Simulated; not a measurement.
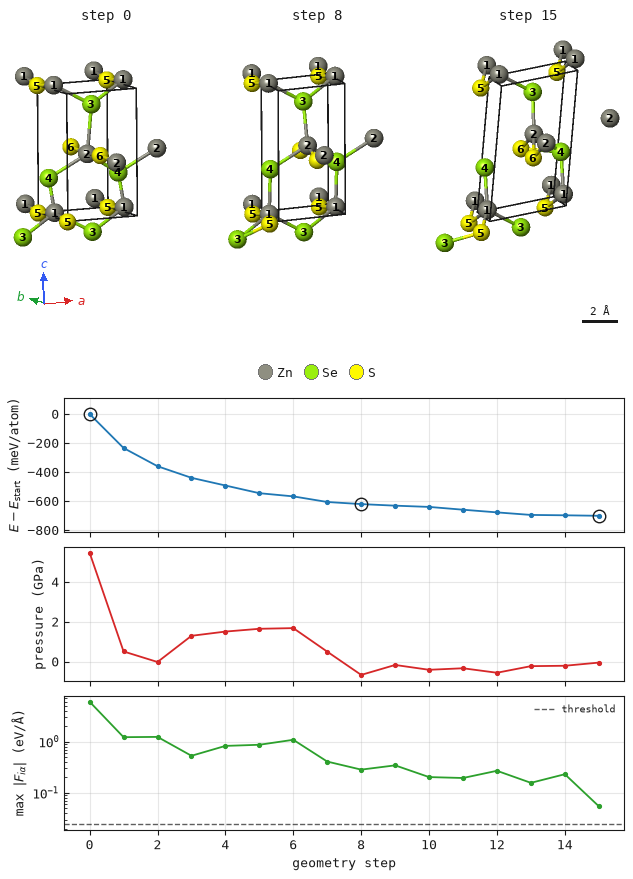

Frames of a relaxation of solid ZnSeS (a generated structure, set up in P1) (coarse preliminary run), marked on the history of the run. Style: ball-and-stick. Shown: the cell of the calculation, slightly off an axis.

Theory: DFT PBE, scalar-relativistic, plane waves, PAW. (plane-wave cutoff 420 eV; k-point mesh 6 × 6 × 4; occupations gaussian; smearing width 0.2 eV; no spin polarisation; cell and atoms relaxed; force threshold 0.025 eV/Å; at most 60 steps)

Q: What happens along the run?

A: The run was cut off at its time limit before the relaxation converged, so the last structure is only a point on the way. Over 15 geometry steps the energy falls by 701 meV per atom. Largest force component: 6 eV/Å at the start, 0.055 eV/Å at the end. Pressure: 5.46 GPa at the start and −0.05 GPa at the end. S5 moves most relative to the cell: 0.79 Å along [−1 1 −1]. By element the largest moves are S 0.79 Å, Zn 0.78 Å, Se 0.50 Å. The volume changes by −2.5 %, with a 4.365 → 5.127 Å (+17.4 %), b 4.724 → 4.046 Å (−14.3 %), c 7.340 → 7.798 Å (+6.2 %), α 88.6° → 86.1°, β 88.3° → 77.0°, γ 86.9° → 69.1°. Among the contacts that change: Se4–S6 3.324 → 2.321 Å, Se4–S5 3.037 → 3.900 Å, Zn2–Se4 2.661 → 3.488 Å, Zn1–Se3 2.498 → 3.318 Å. New near contacts form, among them: Se3–S5 (3.02 → 2.28 Å). Near contacts open, among them: Zn1–Se3 (2.50 → 3.32 Å), Zn2–Se4 (2.66 → 3.49 Å). Bond angles that change, for instance: S6–Zn2–S6 174.0° → 119.3°, Zn2–S6–Zn2 174.0° → 119.3°, S5–Zn1–S5 165.6° → 116.2°. The space group stays P1 (No. 1). The run took 9.6 min on 1 thread of Intel(R) Xeon(R) Gold 6455B (Sapphire Rapids) (shared host), peak memory 0.65 GiB. From step 0 to 8: S6 moves most (0.64 Å), volume +0.3 %, energy −620 meV per atom. From step 8 to 15: S5 moves most (0.44 Å), volume −2.8 %, energy −80.5 meV per atom.

Limits of the set-up: without a dispersion correction the spacing of layers or molecules that only dispersion holds together is unreliable.
